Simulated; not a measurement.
## C₂H₆FSi: molecular dynamics (part 1 of 5)

The run: molecular dynamics of C₂H₆FSi, multiplicity 2. Method and program: UKS BLYP-D4/6-31G*.

It belongs to a series of runs on one base structure; here: dynamics from the highest image of the converged band. Figures and captions count atoms from 1; the log counts them from 0 in places.

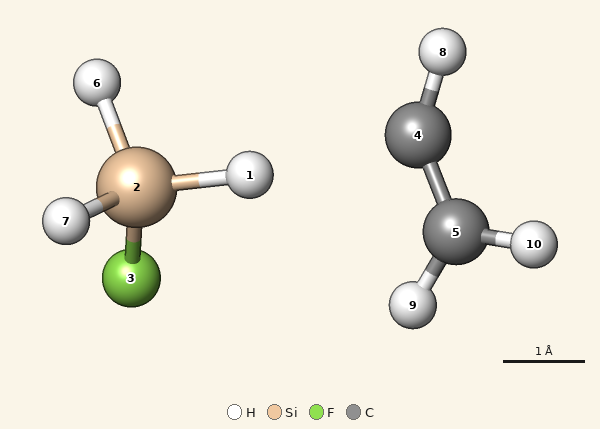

The structure as given in the input (ball-and-stick view, seen at a tilt; atoms are numbered from 1 in the order of the input). Bond lengths as drawn: C–C 1.32 Å, C–H 1.09 to 1.10 Å, F–Si 1.63 Å and H–Si 1.49 to 1.50 Å.

**Input file**
```yaml
crystal:
  periodic: [false, false, false]
  atoms:
    - { symbol: H, position_ang: [0.500355, -0.566774, 0.163088] }
    - { symbol: Si, position_ang: [1.81703, -1.224858, -0.09703] }
    - { symbol: F, position_ang: [1.639493, -2.38767, -1.223957] }
    - { symbol: C, position_ang: [-1.368269, 0.960581, 0.812132] }
    - { symbol: C, position_ang: [-1.893334, 1.278691, -0.354465] }
    - { symbol: H, position_ang: [2.331134, -1.838018, 1.168351] }
    - { symbol: H, position_ang: [2.804541, -0.21267, -0.588636] }
    - { symbol: H, position_ang: [-1.568486, 1.145069, 1.867999] }
    - { symbol: H, position_ang: [-1.467341, 0.935274, -1.306385] }
    - { symbol: H, position_ang: [-2.795224, 1.910376, -0.441197] }
magnetization:
  spin_polarized: true
  initial_magnetization: 1
basis:
  gaussian: { orbitals: "6-31G*" }
hamiltonian:
  xc: blyp
  dispersion: d4
md:
  timestep: 0.5
  n_steps: 200
  ensemble: nve
  temperature: 100.0
  initial_velocities: maxwell_boltzmann
  seed: 7854
```

Launched with:
```bash
dft run input.yaml --threads 2 --pin off --max-ram 3072MiB --backend cpu --events-out ev --progress --plain --runs-dir out
```

**Log**
```
Engine: dft, x86_64-unknown-linux-gnu
Functional definition: BLYP
  parameter beta = 0.0042
  parameter a = 0.04918
  parameter b = 0.132
  parameter c = 0.2533
  parameter d = 0.349
  exchange = b88_x(beta = beta)
  correlation = lyp_c(a = a, b = b, c = c, d = d)
932 factors; their error is unknown
mean field evaluation 1: about -12756.0515 eV, gradient 3.6e1 eV
mean field evaluation 2: about -12748.0282 eV, gradient 5.9e1 eV
mean field evaluation 4: about -12761.9671 eV, gradient 3.2e0 eV
mean field evaluation 8: about -12761.9459 eV, gradient 1.8e-1 eV
mean field evaluation 16: about -12761.9461 eV, gradient 2.1e-5 eV
mean field -12761.94610072 eV, -468.9928688436 hartree, gradient 2.1e-5 eV, S^2 0.757470; 0 other end points of the search recorded, 0 dependent functions left out
the calculation of the forces begins
reference -12761.94644085 eV, -468.9928813434 hartree; 21, 20 occupied and 55, 56 virtual orbitals, 932 factors
md step     0: t =     0.00 fs  T =   100.0 K  F+E_penalty+E_count = -12762.20824936 eV  E_kin = 0.103408 eV  conserved = -12762.10484136 eV  (30 SCF iters)
these checks for a lower state are left out or cut short: starts, cluster_reference, orbital_swaps, neighbouring_geometries, increment
932 factors; their error is unknown
mean field -12761.94402298 eV, -468.9927924883 hartree, gradient 2.1e-5 eV, S^2 0.757379; 0 other end points of the search recorded, 0 dependent functions left out
the calculation of the forces begins
reference -12761.94436308 eV, -468.9928049865 hartree; 21, 20 occupied and 55, 56 virtual orbitals, 932 factors
md step     1: t =     0.50 fs  T =    98.0 K  F+E_penalty+E_count = -12762.20615196 eV  E_kin = 0.101348 eV  conserved = -12762.10480362 eV  (36 SCF iters)
[... from here on the SCF iterations and repeated set-up lines of each step are left out, up to the last step ...]
md step     2: t =     1.00 fs  T =    92.3 K  F+E_penalty+E_count = -12762.20016266 eV  E_kin = 0.095457 eV  conserved = -12762.10470573 eV  (36 SCF iters)
md step     3: t =     1.50 fs  T =    84.4 K  F+E_penalty+E_count = -12762.19181322 eV  E_kin = 0.087235 eV  conserved = -12762.10457827 eV  (36 SCF iters)
md step     4: t =     2.00 fs  T =    76.1 K  F+E_penalty+E_count = -12762.18310375 eV  E_kin = 0.078645 eV  conserved = -12762.10445907 eV  (29 SCF iters)
md step     5: t =     2.50 fs  T =    69.2 K  F+E_penalty+E_count = -12762.17590860 eV  E_kin = 0.071527 eV  conserved = -12762.10438197 eV  (27 SCF iters)
md step     6: t =     3.00 fs  T =    64.9 K  F+E_penalty+E_count = -12762.17144295 eV  E_kin = 0.067076 eV  conserved = -12762.10436728 eV  (27 SCF iters)
md step     7: t =     3.50 fs  T =    63.4 K  F+E_penalty+E_count = -12762.16994235 eV  E_kin = 0.065526 eV  conserved = -12762.10441593 eV  (27 SCF iters)
md step     8: t =     4.00 fs  T =    64.0 K  F+E_penalty+E_count = -12762.17064668 eV  E_kin = 0.066137 eV  conserved = -12762.10450988 eV  (27 SCF iters)
md step     9: t =     4.50 fs  T =    65.2 K  F+E_penalty+E_count = -12762.17208675 eV  E_kin = 0.067469 eV  conserved = -12762.10461733 eV  (28 SCF iters)
md step    10: t =     5.00 fs  T =    65.6 K  F+E_penalty+E_count = -12762.17258453 eV  E_kin = 0.067882 eV  conserved = -12762.10470228 eV  (28 SCF iters)
md step    11: t =     5.50 fs  T =    63.9 K  F+E_penalty+E_count = -12762.17081825 eV  E_kin = 0.066083 eV  conserved = -12762.10473523 eV  (36 SCF iters)
md step    12: t =     6.00 fs  T =    59.6 K  F+E_penalty+E_count = -12762.16628559 eV  E_kin = 0.061584 eV  conserved = -12762.10470203 eV  (36 SCF iters)
md step    13: t =     6.50 fs  T =    53.1 K  F+E_penalty+E_count = -12762.15951988 eV  E_kin = 0.054909 eV  conserved = -12762.10461040 eV  (28 SCF iters)
md step    14: t =     7.00 fs  T =    45.9 K  F+E_penalty+E_count = -12762.15196450 eV  E_kin = 0.047475 eV  conserved = -12762.10448954 eV  (28 SCF iters)
md step    15: t =     7.50 fs  T =    39.8 K  F+E_penalty+E_count = -12762.14551123 eV  E_kin = 0.041129 eV  conserved = -12762.10438185 eV  (27 SCF iters)
md step    16: t =     8.00 fs  T =    36.3 K  F+E_penalty+E_count = -12762.14183977 eV  E_kin = 0.037513 eV  conserved = -12762.10432684 eV  (27 SCF iters)
md step    17: t =     8.50 fs  T =    36.2 K  F+E_penalty+E_count = -12762.14180865 eV  E_kin = 0.037465 eV  conserved = -12762.10434373 eV  (27 SCF iters)
md step    18: t =     9.00 fs  T =    39.4 K  F+E_penalty+E_count = -12762.14515710 eV  E_kin = 0.040734 eV  conserved = -12762.10442339 eV  (26 SCF iters)
md step    19: t =     9.50 fs  T =    44.6 K  F+E_penalty+E_count = -12762.15064129 eV  E_kin = 0.046107 eV  conserved = -12762.10453406 eV  (27 SCF iters)
md step    20: t =    10.00 fs  T =    50.2 K  F+E_penalty+E_count = -12762.15652262 eV  E_kin = 0.051886 eV  conserved = -12762.10463619 eV  (31 SCF iters)
md step    21: t =    10.50 fs  T =    54.6 K  F+E_penalty+E_count = -12762.16118103 eV  E_kin = 0.056483 eV  conserved = -12762.10469837 eV  (28 SCF iters)
md step    22: t =    11.00 fs  T =    57.0 K  F+E_penalty+E_count = -12762.16361480 eV  E_kin = 0.058909 eV  conserved = -12762.10470538 eV  (35 SCF iters)
md step    23: t =    11.50 fs  T =    57.1 K  F+E_penalty+E_count = -12762.16368841 eV  E_kin = 0.059029 eV  conserved = -12762.10465960 eV  (27 SCF iters)
md step    24: t =    12.00 fs  T =    55.6 K  F+E_penalty+E_count = -12762.16210254 eV  E_kin = 0.057525 eV  conserved = -12762.10457755 eV  (27 SCF iters)
md step    25: t =    12.50 fs  T =    53.8 K  F+E_penalty+E_count = -12762.16013541 eV  E_kin = 0.055650 eV  conserved = -12762.10448496 eV  (27 SCF iters)
md step    26: t =    13.00 fs  T =    53.0 K  F+E_penalty+E_count = -12762.15923568 eV  E_kin = 0.054825 eV  conserved = -12762.10441054 eV  (27 SCF iters)
md step    27: t =    13.50 fs  T =    54.3 K  F+E_penalty+E_count = -12762.16056625 eV  E_kin = 0.056187 eV  conserved = -12762.10437915 eV  (27 SCF iters)
md step    28: t =    14.00 fs  T =    58.2 K  F+E_penalty+E_count = -12762.16461311 eV  E_kin = 0.060209 eV  conserved = -12762.10440424 eV  (27 SCF iters)
md step    29: t =    14.50 fs  T =    64.3 K  F+E_penalty+E_count = -12762.17097797 eV  E_kin = 0.066496 eV  conserved = -12762.10448216 eV  (27 SCF iters)
md step    30: t =    15.00 fs  T =    71.4 K  F+E_penalty+E_count = -12762.17843979 eV  E_kin = 0.073848 eV  conserved = -12762.10459155 eV  (28 SCF iters)
md step    31: t =    15.50 fs  T =    77.9 K  F+E_penalty+E_count = -12762.18529328 eV  E_kin = 0.080594 eV  conserved = -12762.10469885 eV  (28 SCF iters)
md step    32: t =    16.00 fs  T =    82.3 K  F+E_penalty+E_count = -12762.18987721 eV  E_kin = 0.085109 eV  conserved = -12762.10476797 eV  (36 SCF iters)
md step    33: t =    16.50 fs  T =    83.5 K  F+E_penalty+E_count = -12762.19113163 eV  E_kin = 0.086358 eV  conserved = -12762.10477362 eV  (34 SCF iters)
md step    34: t =    17.00 fs  T =    81.5 K  F+E_penalty+E_count = -12762.18898903 eV  E_kin = 0.084278 eV  conserved = -12762.10471081 eV  (35 SCF iters)
md step    35: t =    17.50 fs  T =    77.2 K  F+E_penalty+E_count = -12762.18444465 eV  E_kin = 0.079845 eV  conserved = -12762.10459938 eV  (28 SCF iters)
md step    36: t =    18.00 fs  T =    72.3 K  F+E_penalty+E_count = -12762.17924377 eV  E_kin = 0.074765 eV  conserved = -12762.10447845 eV  (28 SCF iters)
md step    37: t =    18.50 fs  T =    68.5 K  F+E_penalty+E_count = -12762.17527219 eV  E_kin = 0.070880 eV  conserved = -12762.10439220 eV  (27 SCF iters)
md step    38: t =    19.00 fs  T =    67.2 K  F+E_penalty+E_count = -12762.17387545 eV  E_kin = 0.069505 eV  conserved = -12762.10437093 eV  (27 SCF iters)
md step    39: t =    19.50 fs  T =    68.6 K  F+E_penalty+E_count = -12762.17539006 eV  E_kin = 0.070971 eV  conserved = -12762.10441863 eV  (28 SCF iters)
md step    40: t =    20.00 fs  T =    72.1 K  F+E_penalty+E_count = -12762.17907812 eV  E_kin = 0.074565 eV  conserved = -12762.10451314 eV  (28 SCF iters)
md step    41: t =    20.50 fs  T =    76.2 K  F+E_penalty+E_count = -12762.18346292 eV  E_kin = 0.078844 eV  conserved = -12762.10461858 eV  (28 SCF iters)
md step    42: t =    21.00 fs  T =    79.5 K  F+E_penalty+E_count = -12762.18688252 eV  E_kin = 0.082181 eV  conserved = -12762.10470115 eV  (31 SCF iters)
md step    43: t =    21.50 fs  T =    80.5 K  F+E_penalty+E_count = -12762.18802178 eV  E_kin = 0.083282 eV  conserved = -12762.10473953 eV  (35 SCF iters)
md step    44: t =    22.00 fs  T =    78.8 K  F+E_penalty+E_count = -12762.18625550 eV  E_kin = 0.081528 eV  conserved = -12762.10472789 eV  (35 SCF iters)
md step    45: t =    22.50 fs  T =    74.5 K  F+E_penalty+E_count = -12762.18175092 eV  E_kin = 0.077078 eV  conserved = -12762.10467337 eV  (34 SCF iters)
md step    46: t =    23.00 fs  T =    68.4 K  F+E_penalty+E_count = -12762.17536233 eV  E_kin = 0.070771 eV  conserved = -12762.10459155 eV  (28 SCF iters)
md step    47: t =    23.50 fs  T =    61.8 K  F+E_penalty+E_count = -12762.16838038 eV  E_kin = 0.063877 eV  conserved = -12762.10450368 eV  (28 SCF iters)
md step    48: t =    24.00 fs  T =    55.9 K  F+E_penalty+E_count = -12762.16219151 eV  E_kin = 0.057759 eV  conserved = -12762.10443287 eV  (28 SCF iters)
md step    49: t =    24.50 fs  T =    51.7 K  F+E_penalty+E_count = -12762.15790831 eV  E_kin = 0.053509 eV  conserved = -12762.10439965 eV  (28 SCF iters)
md step    50: t =    25.00 fs  T =    49.9 K  F+E_penalty+E_count = -12762.15604840 eV  E_kin = 0.051633 eV  conserved = -12762.10441548 eV  (27 SCF iters)
md step    51: t =    25.50 fs  T =    50.2 K  F+E_penalty+E_count = -12762.15636230 eV  E_kin = 0.051885 eV  conserved = -12762.10447687 eV  (27 SCF iters)
md step    52: t =    26.00 fs  T =    51.6 K  F+E_penalty+E_count = -12762.15789840 eV  E_kin = 0.053335 eV  conserved = -12762.10456306 eV  (27 SCF iters)
md step    53: t =    26.50 fs  T =    52.9 K  F+E_penalty+E_count = -12762.15933093 eV  E_kin = 0.054689 eV  conserved = -12762.10464145 eV  (27 SCF iters)
md step    54: t =    27.00 fs  T =    53.0 K  F+E_penalty+E_count = -12762.15946665 eV  E_kin = 0.054787 eV  conserved = -12762.10467939 eV  (28 SCF iters)
md step    55: t =    27.50 fs  T =    51.3 K  F+E_penalty+E_count = -12762.15774416 eV  E_kin = 0.053085 eV  conserved = -12762.10465892 eV  (28 SCF iters)
md step    56: t =    28.00 fs  T =    48.3 K  F+E_penalty+E_count = -12762.15450175 eV  E_kin = 0.049915 eV  conserved = -12762.10458704 eV  (27 SCF iters)
md step    57: t =    28.50 fs  T =    44.8 K  F+E_penalty+E_count = -12762.15086304 eV  E_kin = 0.046369 eV  conserved = -12762.10449441 eV  (27 SCF iters)
md step    58: t =    29.00 fs  T =    42.4 K  F+E_penalty+E_count = -12762.14826391 eV  E_kin = 0.043842 eV  conserved = -12762.10442147 eV  (27 SCF iters)
md step    59: t =    29.50 fs  T =    42.0 K  F+E_penalty+E_count = -12762.14783536 eV  E_kin = 0.043437 eV  conserved = -12762.10439818 eV  (27 SCF iters)
md step    60: t =    30.00 fs  T =    44.0 K  F+E_penalty+E_count = -12762.14994487 eV  E_kin = 0.045515 eV  conserved = -12762.10442978 eV  (27 SCF iters)
md step    61: t =    30.50 fs  T =    48.0 K  F+E_penalty+E_count = -12762.15410863 eV  E_kin = 0.049611 eV  conserved = -12762.10449752 eV  (27 SCF iters)
md step    62: t =    31.00 fs  T =    52.9 K  F+E_penalty+E_count = -12762.15927031 eV  E_kin = 0.054699 eV  conserved = -12762.10457153 eV  (27 SCF iters)
md step    63: t =    31.50 fs  T =    57.7 K  F+E_penalty+E_count = -12762.16425674 eV  E_kin = 0.059630 eV  conserved = -12762.10462651 eV  (28 SCF iters)
md step    64: t =    32.00 fs  T =    61.4 K  F+E_penalty+E_count = -12762.16817618 eV  E_kin = 0.063526 eV  conserved = -12762.10465014 eV  (31 SCF iters)
md step    65: t =    32.50 fs  T =    63.8 K  F+E_penalty+E_count = -12762.17062238 eV  E_kin = 0.065979 eV  conserved = -12762.10464326 eV  (27 SCF iters)
md step    66: t =    33.00 fs  T =    64.9 K  F+E_penalty+E_count = -12762.17167687 eV  E_kin = 0.067063 eV  conserved = -12762.10461420 eV  (28 SCF iters)
md step    67: t =    33.50 fs  T =    65.0 K  F+E_penalty+E_count = -12762.17178574 eV  E_kin = 0.067212 eV  conserved = -12762.10457389 eV  (28 SCF iters)
md step    68: t =    34.00 fs  T =    64.8 K  F+E_penalty+E_count = -12762.17158967 eV  E_kin = 0.067057 eV  conserved = -12762.10453219 eV  (28 SCF iters)
md step    69: t =    34.50 fs  T =    65.0 K  F+E_penalty+E_count = -12762.17175561 eV  E_kin = 0.067257 eV  conserved = -12762.10449892 eV  (27 SCF iters)
md step    70: t =    35.00 fs  T =    66.1 K  F+E_penalty+E_count = -12762.17281431 eV  E_kin = 0.068331 eV  conserved = -12762.10448353 eV  (27 SCF iters)
md step    71: t =    35.50 fs  T =    68.2 K  F+E_penalty+E_count = -12762.17500715 eV  E_kin = 0.070513 eV  conserved = -12762.10449387 eV  (27 SCF iters)
md step    72: t =    36.00 fs  T =    71.2 K  F+E_penalty+E_count = -12762.17816527 eV  E_kin = 0.073633 eV  conserved = -12762.10453277 eV  (28 SCF iters)
md step    73: t =    36.50 fs  T =    74.5 K  F+E_penalty+E_count = -12762.18167638 eV  E_kin = 0.077083 eV  conserved = -12762.10459314 eV  (29 SCF iters)
md step    74: t =    37.00 fs  T =    77.3 K  F+E_penalty+E_count = -12762.18460358 eV  E_kin = 0.079947 eV  conserved = -12762.10465702 eV  (29 SCF iters)
md step    75: t =    37.50 fs  T =    78.6 K  F+E_penalty+E_count = -12762.18596884 eV  E_kin = 0.081269 eV  conserved = -12762.10470021 eV  (29 SCF iters)
md step    76: t =    38.00 fs  T =    77.8 K  F+E_penalty+E_count = -12762.18512297 eV  E_kin = 0.080420 eV  conserved = -12762.10470311 eV  (29 SCF iters)
md step    77: t =    38.50 fs  T =    74.8 K  F+E_penalty+E_count = -12762.18203802 eV  E_kin = 0.077376 eV  conserved = -12762.10466201 eV  (28 SCF iters)
md step    78: t =    39.00 fs  T =    70.4 K  F+E_penalty+E_count = -12762.17735658 eV  E_kin = 0.072763 eV  conserved = -12762.10459309 eV  (28 SCF iters)
md step    79: t =    39.50 fs  T =    65.4 K  F+E_penalty+E_count = -12762.17214301 eV  E_kin = 0.067618 eV  conserved = -12762.10452460 eV  (28 SCF iters)
md step    80: t =    40.00 fs  T =    60.9 K  F+E_penalty+E_count = -12762.16745244 eV  E_kin = 0.062970 eV  conserved = -12762.10448232 eV  (27 SCF iters)
md step    81: t =    40.50 fs  T =    57.5 K  F+E_penalty+E_count = -12762.16394240 eV  E_kin = 0.059467 eV  conserved = -12762.10447584 eV  (27 SCF iters)
md step    82: t =    41.00 fs  T =    55.3 K  F+E_penalty+E_count = -12762.16172234 eV  E_kin = 0.057226 eV  conserved = -12762.10449649 eV  (28 SCF iters)
md step    83: t =    41.50 fs  T =    54.1 K  F+E_penalty+E_count = -12762.16047717 eV  E_kin = 0.055951 eV  conserved = -12762.10452592 eV  (28 SCF iters)
md step    84: t =    42.00 fs  T =    53.4 K  F+E_penalty+E_count = -12762.15974261 eV  E_kin = 0.055195 eV  conserved = -12762.10454781 eV  (28 SCF iters)
md step    85: t =    42.50 fs  T =    52.8 K  F+E_penalty+E_count = -12762.15915750 eV  E_kin = 0.054602 eV  conserved = -12762.10455507 eV  (29 SCF iters)
md step    86: t =    43.00 fs  T =    52.2 K  F+E_penalty+E_count = -12762.15858093 eV  E_kin = 0.054031 eV  conserved = -12762.10455028 eV  (29 SCF iters)
md step    87: t =    43.50 fs  T =    51.8 K  F+E_penalty+E_count = -12762.15806586 eV  E_kin = 0.053526 eV  conserved = -12762.10454004 eV  (31 SCF iters)
md step    88: t =    44.00 fs  T =    51.5 K  F+E_penalty+E_count = -12762.15775930 eV  E_kin = 0.053228 eV  conserved = -12762.10453126 eV  (28 SCF iters)
md step    89: t =    44.50 fs  T =    51.5 K  F+E_penalty+E_count = -12762.15780108 eV  E_kin = 0.053274 eV  conserved = -12762.10452686 eV  (28 SCF iters)
md step    90: t =    45.00 fs  T =    52.0 K  F+E_penalty+E_count = -12762.15827101 eV  E_kin = 0.053744 eV  conserved = -12762.10452693 eV  (27 SCF iters)
md step    91: t =    45.50 fs  T =    52.8 K  F+E_penalty+E_count = -12762.15918119 eV  E_kin = 0.054651 eV  conserved = -12762.10453029 eV  (27 SCF iters)
md step    92: t =    46.00 fs  T =    54.1 K  F+E_penalty+E_count = -12762.16048743 eV  E_kin = 0.055951 eV  conserved = -12762.10453679 eV  (27 SCF iters)
md step    93: t =    46.50 fs  T =    55.6 K  F+E_penalty+E_count = -12762.16209052 eV  E_kin = 0.057543 eV  conserved = -12762.10454768 eV  (27 SCF iters)
md step    94: t =    47.00 fs  T =    57.3 K  F+E_penalty+E_count = -12762.16382220 eV  E_kin = 0.059259 eV  conserved = -12762.10456341 eV  (26 SCF iters)
md step    95: t =    47.50 fs  T =    58.9 K  F+E_penalty+E_count = -12762.16544465 eV  E_kin = 0.060864 eV  conserved = -12762.10458105 eV  (27 SCF iters)
md step    96: t =    48.00 fs  T =    60.1 K  F+E_penalty+E_count = -12762.16670150 eV  E_kin = 0.062108 eV  conserved = -12762.10459342 eV  (27 SCF iters)
md step    97: t =    48.50 fs  T =    60.8 K  F+E_penalty+E_count = -12762.16742841 eV  E_kin = 0.062836 eV  conserved = -12762.10459223 eV  (27 SCF iters)
md step    98: t =    49.00 fs  T =    61.0 K  F+E_penalty+E_count = -12762.16767078 eV  E_kin = 0.063096 eV  conserved = -12762.10457493 eV  (27 SCF iters)
md step    99: t =    49.50 fs  T =    61.1 K  F+E_penalty+E_count = -12762.16771234 eV  E_kin = 0.063163 eV  conserved = -12762.10454913 eV  (27 SCF iters)
md step   100: t =    50.00 fs  T =    61.3 K  F+E_penalty+E_count = -12762.16795337 eV  E_kin = 0.063423 eV  conserved = -12762.10452998 eV  (27 SCF iters)
md step   101: t =    50.50 fs  T =    62.0 K  F+E_penalty+E_count = -12762.16868233 eV  E_kin = 0.064152 eV  conserved = -12762.10453054 eV  (27 SCF iters)
md step   102: t =    51.00 fs  T =    63.2 K  F+E_penalty+E_count = -12762.16988232 eV  E_kin = 0.065330 eV  conserved = -12762.10455239 eV  (27 SCF iters)
md step   103: t =    51.50 fs  T =    64.4 K  F+E_penalty+E_count = -12762.17120935 eV  E_kin = 0.066625 eV  conserved = -12762.10458409 eV  (28 SCF iters)
md step   104: t =    52.00 fs  T =    65.3 K  F+E_penalty+E_count = -12762.17216539 eV  E_kin = 0.067557 eV  conserved = -12762.10460850 eV  (28 SCF iters)
md step   105: t =    52.50 fs  T =    65.5 K  F+E_penalty+E_count = -12762.17235892 eV  E_kin = 0.067746 eV  conserved = -12762.10461301 eV  (28 SCF iters)
md step   106: t =    53.00 fs  T =    64.9 K  F+E_penalty+E_count = -12762.17169934 eV  E_kin = 0.067104 eV  conserved = -12762.10459577 eV  (28 SCF iters)
md step   107: t =    53.50 fs  T =    63.7 K  F+E_penalty+E_count = -12762.17042965 eV  E_kin = 0.065864 eV  conserved = -12762.10456528 eV  (28 SCF iters)
md step   108: t =    54.00 fs  T =    62.3 K  F+E_penalty+E_count = -12762.16900328 eV  E_kin = 0.064469 eV  conserved = -12762.10453465 eV  (28 SCF iters)
md step   109: t =    54.50 fs  T =    61.3 K  F+E_penalty+E_count = -12762.16788490 eV  E_kin = 0.063370 eV  conserved = -12762.10451534 eV  (28 SCF iters)
md step   110: t =    55.00 fs  T =    60.8 K  F+E_penalty+E_count = -12762.16737078 eV  E_kin = 0.062857 eV  conserved = -12762.10451354 eV  (31 SCF iters)
```

Timing: the BLYP-D4/6-31G* dynamics run behind this (10 atoms in its input) needed 3.5 min of wall time on 2 threads of Intel Xeon Platinum 8488C (Sapphire Rapids), with a peak memory of 0.16 GiB. The host was shared with other jobs. The program was a development build.
